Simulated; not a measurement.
CMgNSi (doublet)

```xyz
4

C    -2.4267   -0.4978   -0.2139
Mg   -4.5284    1.6095    0.1991
N    -2.0340   -0.8217   -1.2703
Si   -2.9871   -0.0528    1.5340
```

Geometry: B3LYP-D3(BJ)/def2-SVP; ⟨S²⟩ = 0.91, above the pure value of 0.75.

The calculation used an electronic-structure code, isolated molecule in a Gaussian basis; Kohn-Sham density functional theory, functional PBE0.

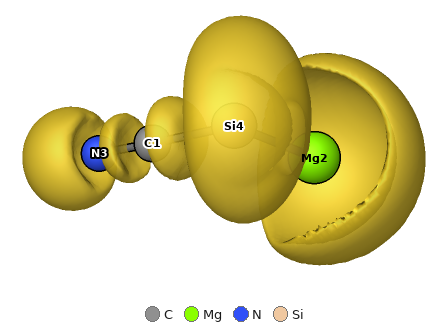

Figure 1. Isosurface of the electron localisation function at 0.8 (yellow), seen from one side. Only the valence region is drawn (cores and ρ < 0.01 e/Å³ removed).

Q: Where are the electrons localised?

A: The ELF exceeds this value in one region between bonded C–N atoms (shared pairs), one region between bonded C–Si atoms (shared pairs), one lobe on N, pointing away from the bonds (non-bonding electrons), one lobe on Si, pointing away from the bonds (non-bonding electrons) and one region wrapped around Mg (its valence shell). Profiles from the grid: C–N (1.17 Å): the ELF peaks at about 0.90 between the atoms: a multiple bond. C–Si (1.89 Å): the ELF peaks at about 0.95 between the atoms (localised, covalent bonding).

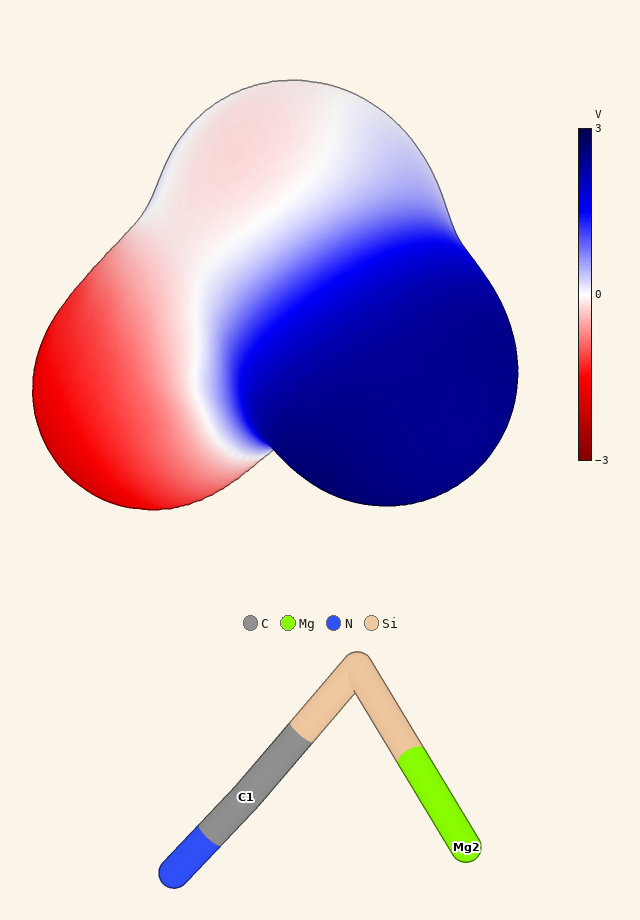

Figure 2. The molecular electrostatic potential painted on the density surface at 0.002 e/bohr³, seen at a tilt; red is negative and blue positive. The bare structure is drawn below in the same view.

Q: Which sites attract a positive test charge, and which a negative one?

A: A positive charge is drawn to the negative regions and a negative charge to the positive ones. The most negative region (about −2.0 V) lies over N3, the most positive (about +2.7 V) over Mg2. N3 is a likely acceptor of a hydrogen bond.

Q: What dipole moment does the calculation give?

A: Its dipole moment is 5.87 D.

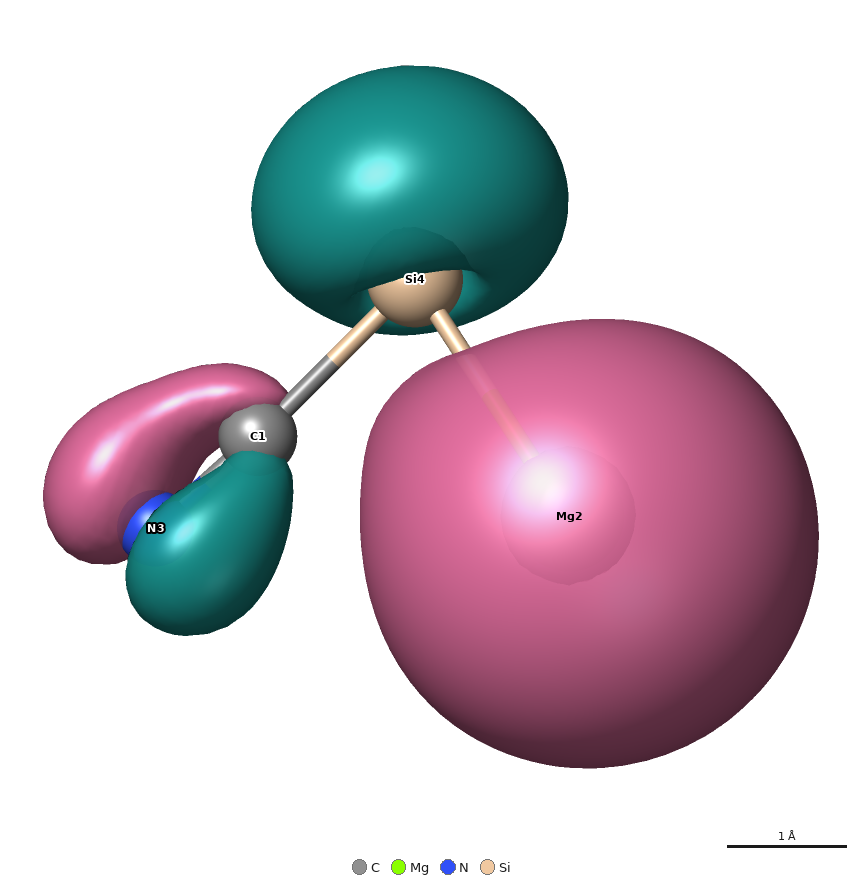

Figure 3. The HOMO (β) at ±0.08 Å⁻³ᐟ² (teal and pink are the two phases), seen at a tilt.

Q: What is the character of this orbital?

A: Its weight (Hirshfeld) is mainly on Mg2 (about 65 %), Si4 (about 25 %) and N3 (about 5 %). Its energy is −6.40 eV.

Timing: the run behind this (4 atoms in its input) took 31 s (wall time) on one thread of Intel Xeon at 2.5 GHz (Skylake/Cascade Lake). Command: `dft run input.yaml --threads 1 --pin off --max-ram 2610MiB --events-out events.jsonl --progress --plain --runs-dir runs`. The host was shared with other jobs. The program was a development build.
